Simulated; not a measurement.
# BSiHO+ (quartet): trial inputs and their diagnosis

2 inputs are run for BSiHO+ (quartet) as typed; the log has to tell whether the result can be used and what must change.

Program: an electronic-structure code, Gaussian basis. Level of theory: the settings change from run to run. These are calculated values, not measurements.

26 further runs of the same task are left out: 10 that didn't finish, 16 set aside as unsound or not needed.

## Step 1: What is computed

The geometry is a PBE0/def2-TZVP stationary point (not a proven minimum) of the parent state, kept for this charge and spin.

4 atoms, charge 1, spin multiplicity 4.

Atoms are counted from 1 here; the program's logs count them from 0.

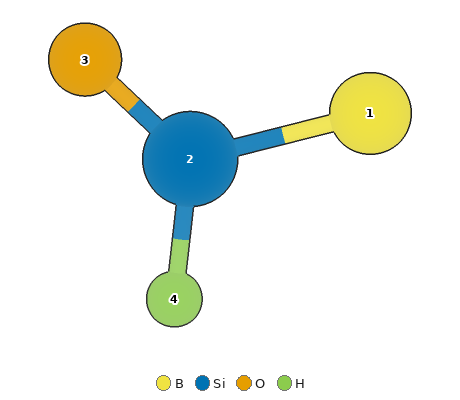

The structure; boron yellow, silicon blue, oxygen amber, hydrogen green; atoms are numbered from 1 in the order of the file.

## Step 2: Attempt 1

Input file in.yaml:

```yaml
crystal:
  periodic: [false, false, false]
  atoms:
    - {symbol: B, position_ang: [0.000000, -0.531705, 1.776279]}
    - {symbol: Si, position_ang: [0.000000, 0.368430, 0.036582]}
    - {symbol: O, position_ang: [0.000000, -0.403858, -1.277481]}
    - {symbol: H, position_ang: [0.000000, 1.847527, 0.206498]}
basis:
  gaussian: {orbitals: cc-pVDZ}
total_charge: 1
magnetization: {spin_polarized: false, initial_magnetization: 3}
correlation: {active_space: {window: {electrons: 5, orbitals: 5}, places: [1, 2]}}
scf: {lower_state_search: off}
```

Run with:

```console
$ dft run in.yaml --threads 1 --pin off --events-out ev --progress --plain --max-ram 2393MiB
```

Log:

```text
Error: invalid value for `correlation.active_space`: name one of window, places and ras
```

Wall time 0.03 s (1 thread of Arm Neoverse V1, shared host).

Diagnosis: The run was refused. The active space is defined twice. Cure: keep one definition.

## Step 3: Attempt 2

Input file in.yaml:

```yaml
crystal:
  periodic: [false, false, false]
  atoms:
    - {symbol: B, position_ang: [0.000000, -0.531705, 1.776279]}
    - {symbol: Si, position_ang: [0.000000, 0.368430, 0.036582]}
    - {symbol: O, position_ang: [0.000000, -0.403858, -1.277481]}
    - {symbol: H, position_ang: [0.000000, 1.847527, 0.206498]}
basis:
  gaussian: {orbitals: cc-pVDZ}
total_charge: 1
magnetization: {spin_polarized: false, initial_magnetization: 3}
correlation: {method: fic_mrcisd_q, electrons: all, active_space: {window: {electrons: 5, orbitals: 5}, states: [{multiplicity: 4, weights: [1, 1]}], root: 5}}
```

Launched as before.

Log:

```text
Error: the active space averages no state 5, counted from zero
```

Wall time 0.03 s (1 thread of Arm Neoverse V1, shared host).

What is wrong: The run was refused. The root asked for lies beyond the states averaged. To mend it, average more states or name a lower root.

## Step 4: Summary

```csv
attempt,level,ended,cause,time
1,"CASSCF(5,5)/cc-pVDZ",refused,the active space is defined twice,0.03 s
2,"MRCISD+Q(5,5)/cc-pVDZ",refused,the root asked for lies beyond the states averaged,0.03 s
```

2 refused.
